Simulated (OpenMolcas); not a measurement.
# Single-point calculation of CH6Sn (part 1 of 3)

System: CH6Sn, SMILES [CH3][SnH3].
Method: HF/def2-SVP, UHF (OpenMolcas 26.06).

A bond length was changed on purpose from its optimised value.

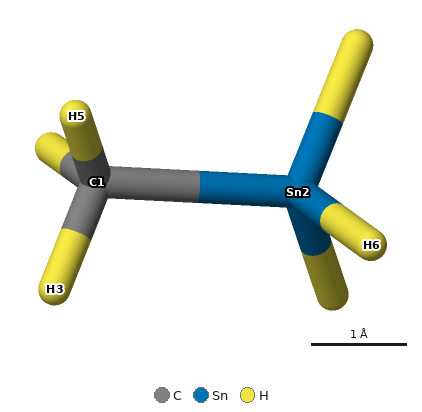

The input geometry (stick view, seen at a tilt; atoms are numbered from 1 in the order of the input). Sticks mark near contacts.

## Key numbers

- outcome: converged
- total energy: −254.630977 hartree
- basis functions: 70
- HOMO: −11.21 eV
- LUMO: 3.38 eV
- dipole moment: 0.65 debye
- hardware: 1 thread of Intel Xeon (Granite Rapids), 64 GiB of memory available, shared host
- wall time: 3.6 s
- peak memory: 0.42 GiB

## The input
```
&GATEWAY
  BasLib=$CurrDir
  Coord
  8
  angstrom
  C        1.063595       0.328349       0.045154
  Sn      -0.950305      -0.368151       0.237854
  H        1.300500       0.627700      -1.148800
  H        1.758395      -0.450251       0.359754
  H        1.213695       1.210149       0.668054
  H       -2.042905       0.847749      -0.261746
  H       -1.187605      -1.755451      -0.732046
  H       -1.279605      -0.770551       1.866154
  Basis=def2-SVP
  Group=NoSym

&SEWARD

&SCF
  UHF
  Scramble=0.25
  PrOrbitals=1 2
```

Command:
```bash
export MOLCAS_MEM=1860
pymolcas step1.input > step1.log
```

## Output
```
--- Start Module: gateway ---

                                              &GATEWAY

                       available to each process: 1.9 GB of memory, 1 thread

 Basis Set     1 Label: C.DEF2-SVP
 Basis set is read from library:.
 basistype.tbl is not found

 Basis Set     2 Label: SN.DEF2-SVP
 Basis set is read from library:.
 basistype.tbl is not found

 Basis Set     3 Label: H.DEF2-SVP
 Basis set is read from library:.
 basistype.tbl is not found

++    Symmetry information:
      ---------------------

                    Character Table for C1

                             E
                    a        1  x, y, xy, Rz, z, xz, Ry, yz, Rx, I
--

++    Basis set information:
      ----------------------

      Basis set label: C.DEF2-SVP.........

      Electronic valence basis set:
      ------------------
      Associated Effective Charge   6.000000 au
      Associated Actual Charge      6.000000 au
      Nuclear Model: Point charge

      Shell  nPrim  nBasis  Cartesian Spherical Contaminant
         s       7       3        X
         p       4       2        X
         d       1       1                 X

      Basis set label: SN.DEF2-SVP....ECP.....

      Electronic valence basis set:
      ------------------
      Associated Effective Charge  22.000000 au
      Associated Actual Charge     50.000000 au
      Nuclear Model: Point charge

      Shell  nPrim  nBasis  Cartesian Spherical Contaminant
         s      10       4        X
         p       7       4        X
         d       6       2                 X

      Pseudo Potential specification:
      =======================================

      Number of Core Electrons:  28

      Potential  nTerms
           H       2
         s-H       4
         p-H       6
         d-H       6

      Effective Core Potential specification:
      =======================================

      Basis set label: H.DEF2-SVP.........

      Electronic valence basis set:
      ------------------
      Associated Effective Charge   1.000000 au
      Associated Actual Charge      1.000000 au
      Nuclear Model: Point charge

      Shell  nPrim  nBasis  Cartesian Spherical Contaminant
         s       4       2        X
         p       1       1        X
--

++    Molecular structure info:
      -------------------------

                    ************************************************
                    **** Cartesian Coordinates / bohr, angstrom ****
                    ************************************************

     Center  Label                x              y              z                     x              y              z
        1      C1               2.009903       0.620490       0.085329              1.063595       0.328349       0.045154
        2      SN2             -1.795816      -0.695705       0.449479             -0.950305      -0.368151       0.237854
        3      H3               2.457589       1.186181      -2.170917              1.300500       0.627700      -1.148800
        4      H4               3.322885      -0.850851       0.679837              1.758395      -0.450251       0.359754
        5      H5               2.293551       2.286850       1.262439              1.213695       1.210149       0.668054
        6      H6              -3.860531       1.602013      -0.494628             -2.042905       0.847749      -0.261746
        7      H7              -2.244248      -3.317322      -1.383366             -1.187605      -1.755451      -0.732046
        8      H8              -2.418103      -1.456130       3.526520             -1.279605      -0.770551       1.866154

                    ***************************************
                    *    InterNuclear Distances / bohr    *
                    ***************************************

               1 C1            2 SN2           3 H3            4 H4            5 H5            6 H6
    1 C1       0.000000
    2 SN2      4.043325        0.000000
    3 H3       2.368771        5.338485        0.000000
    4 H4       2.059661        5.126230        3.609021        0.000000
    5 H5       2.059806        5.126350        3.609199        3.353226        0.000000
    6 H6       5.980112        3.230154        6.549924        7.680975        6.436537        0.000000
    7 H7       5.980069        3.230060        6.558128        6.429094        7.681058        5.253768
    8 H8       5.980083        3.230119        7.950784        6.436530        6.429281        5.253806

               7 H7            8 H8
    7 H7       0.000000
    8 H8       5.253689        0.000000

                    *******************************************
                    *    InterNuclear Distances / angstrom    *
                    *******************************************

               1 C1            2 SN2           3 H3            4 H4            5 H5            6 H6
    1 C1       0.000000
    2 SN2      2.139635        0.000000
    3 H3       1.253500        2.825005        0.000000
    4 H4       1.089926        2.712684        1.909812        0.000000
    5 H5       1.090003        2.712747        1.909906        1.774451        0.000000
    6 H6       3.164539        1.709324        3.466070        4.064597        3.406069        0.000000
    7 H7       3.164516        1.709274        3.470412        3.402130        4.064641        2.780175
    8 H8       3.164523        1.709305        4.207374        3.406065        3.402229        2.780194

               7 H7            8 H8
    7 H7       0.000000
    8 H8       2.780132        0.000000

                    **************************************
                    *    Valence Bond Angles / degree    *
                    **************************************
                          Atom centers                 Phi
                      3 H3       1 C1       4 H4       108.97
                      3 H3       1 C1       5 H5       108.97
                      4 H4       1 C1       5 H5       108.98
--

            Nuclear Potential Energy             79.88881838 au

--- Stop Module: gateway /rc=_RC_ALL_IS_WELL_ ---

--- Start Module: seward ---

                                              &SEWARD

                       available to each process: 1.9 GB of memory, 1 thread

               SEWARD will generate:
                  Multipole Moment integrals up to order  2
                  Kinetic Energy integrals
                  Nuclear Attraction integrals (point charge)
                  One-Electron Hamiltonian integrals modified with ECP contributions
                  Velocity integrals
                  Pseudo Potential integrals
                  Orbital angular momentum around ( -1.3893  -0.5547   0.4085 )
                  Velocity quadrupole around ( -1.3893  -0.5547   0.4085 )
                  Two-Electron Repulsion integrals

                   Integrals are discarded if absolute value <: 1.00E-14
                   Integral cutoff threshold is set to       <: 1.00E-16

            Nuclear Potential Energy             79.88881838 au

      Basis set specifications :
      Symmetry species         a
      Basis functions           70

--- Stop Module: seward /rc=_RC_ALL_IS_WELL_ ---
--- Module seward spent 1 second ---

--- Start Module: scf ---

                                                &SCF

                       available to each process: 1.9 GB of memory, 1 thread

++    Input section:
      --------------

      Header of the integral files:

      Cartesian coordinates in angstrom:
      -----------------------------------------------------
      No.  Label        X            Y            Z
      -----------------------------------------------------
       1   C1         1.06359500   0.32834900   0.04515400
       2   SN2       -0.95030500  -0.36815100   0.23785400
       3   H3         1.30050000   0.62770000  -1.14880000
       4   H4         1.75839500  -0.45025100   0.35975400
       5   H5         1.21369500   1.21014900   0.66805400
       6   H6        -2.04290500   0.84774900  -0.26174600
       7   H7        -1.18760500  -1.75545100  -0.73204600
       8   H8        -1.27960500  -0.77055100   1.86615400
      -----------------------------------------------------
      Nuclear repulsion energy =   79.88881838
--

++    Orbital specifications:
      -----------------------

      Symmetry species               1
                                     a
      Frozen orbitals                0
      Occupied orbitals alpha       17
      Occupied orbitals beta        17
      Secondary orbitals alpha      53
      Secondary orbitals beta       53
      Deleted orbitals               0
      Total number of orbitals      70
      Number of basis functions     70
--

      Molecular charge                           0.000

++    Optimization specifications:
      ----------------------------

      SCF Algorithm: Conventional USCF
      D(i)-D(i-1) density differences are used
      Number of density matrices in core                 5
      Maximum number of NDDO SCF iterations            400
      Maximum number of HF SCF iterations              400
      Threshold for SCF energy change             1.00E-09
      Threshold for density matrix                1.00E-04
      Threshold for Fock matrix                   1.50E-04
      Threshold for linear dependence             1.00E-09
      Threshold at which DIIS is turned on        1.50E-01
      Maximum depth in the DIIS procedure                5
      Maximum depth in the BFGS Hessian update          30
      Threshold at which QNR/C2DIIS is turned on  7.50E-02
      Threshold for Norm(delta) (QNR/C2DIIS)      1.00E-03
      All orbitals punched on: UHFORB
--

      Input vectors read from INPORB
      Orbital file label: *Guess orbitals
      Start orbitals are scrambled in order to introduce symmetry breaking

++ Convergence information
                               UHF SCF        iterations: Energy and convergence statistics

Iter     Tot. SCF        One-elec.       Two-elec.     Energy      Max Dij or  Max Fij      DNorm      TNorm      AccCon     Time
         Energy          Energy          Energy        Change      Delta Norm                                                in Sec.
   1  -235.229961278  -559.222242129   244.103462469   0.00E+00    5.88E-01*   1.60E+01*    9.17E+00   1.19E+02   None         0.
   2  -244.052761280  -557.900916084   233.959336422  -8.82E+00*   5.48E-01*   4.96E-01*    4.42E+01   1.17E+02   EDIIS        0.
   3  -253.615141573  -603.090388903   269.586428948  -9.56E+00*   4.22E-01*   1.92E-01*    4.26E+01   1.24E+02   EDIIS        0.
   4  -254.441953820  -584.091119138   249.760346935  -8.27E-01*   2.41E-01*   8.32E-02*    4.74E+00   1.20E+02   EDIIS        0.
   5  -254.588831350  -591.813622729   257.335972997  -1.47E-01*   1.11E-01*   4.82E-02*    1.69E+00   1.22E+02   EDIIS        0.
   6  -254.620341121  -588.738086020   254.228926517  -3.15E-02*   3.04E-02*   1.64E-02*    6.55E-01   1.21E+02   c2DIIS       0.
   7  -254.629528979  -589.617668281   255.099320920  -9.19E-03*   5.17E-02*   4.45E-03*    1.68E-01   1.21E+02   QNRc2DIIS    0.
   8  -254.630347270  -589.588344956   255.069179304  -8.18E-04*   8.66E-02*   2.65E-03*    7.97E-02   1.21E+02   QNRc2DIIS    0.
   9  -254.630904155  -589.599257013   255.079534476  -5.57E-04*   1.17E-02*   1.09E-03*    1.33E-01   1.21E+02   QNRc2DIIS    0.
  10  -254.630945652  -589.590306508   255.070542474  -4.15E-05*   1.90E-02*   6.69E-04*    1.97E-02   1.21E+02   QNRc2DIIS    0.
  11  -254.630976385  -589.598688846   255.078894078  -3.07E-05*   1.39E-03*   1.46E-04     3.23E-02   1.21E+02   QNRc2DIIS    0.
  12  -254.630976978  -589.594104215   255.074308855  -5.93E-07*   1.42E-03*   7.50E-05     2.45E-03   1.21E+02   QNRc2DIIS    0.
  13  -254.630977217  -589.594323931   255.074528332  -2.39E-07*   3.33E-04    2.50E-05     2.55E-03   1.21E+02   QNRc2DIIS    0.
  14  -254.630977238  -589.594330918   255.074535298  -2.12E-08*   3.85E-04    1.32E-05     5.31E-04   1.21E+02   QNRc2DIIS    0.
  15  -254.630977249  -589.594436547   255.074640915  -1.12E-08*   8.89E-05    3.81E-06     5.62E-04   1.21E+02   QNRc2DIIS    0.
  16  -254.630977250  -589.594419203   255.074623570  -9.85E-10    3.89E-05    1.39E-06     1.32E-04   1.21E+02   QNRc2DIIS    0.

       Convergence after  16 Iterations
--

 *****************************************************************************************************************************
 *                                             SCF/KS-DFT Program, Final results                                             *
 *                                                       Final Results                                                       *
 *****************************************************************************************************************************

::    Total SCF energy                               -254.6309772504
      One-electron energy                            -589.5944192026
      Two-electron energy                             255.0746235702
      Nuclear repulsion energy                         79.8888183821
      Kinetic energy (interpolated)                   123.5206613541
      Virial theorem                                    2.0614444131
      Total spin, S(S+1)                                0.0000000001
      Total spin, S                                     0.0000000001
      Max non-diagonal density matrix element           0.0000093225
      Max non-diagonal Fock matrix element              0.0000028631

      All orbitals with orbital energies smaller than  E(LUMO)+0.5 are printed

++    Molecular orbitals:
      -------------------

      Title: UHF orbitals (alpha)

      Molecular orbitals for symmetry species 1: a
```
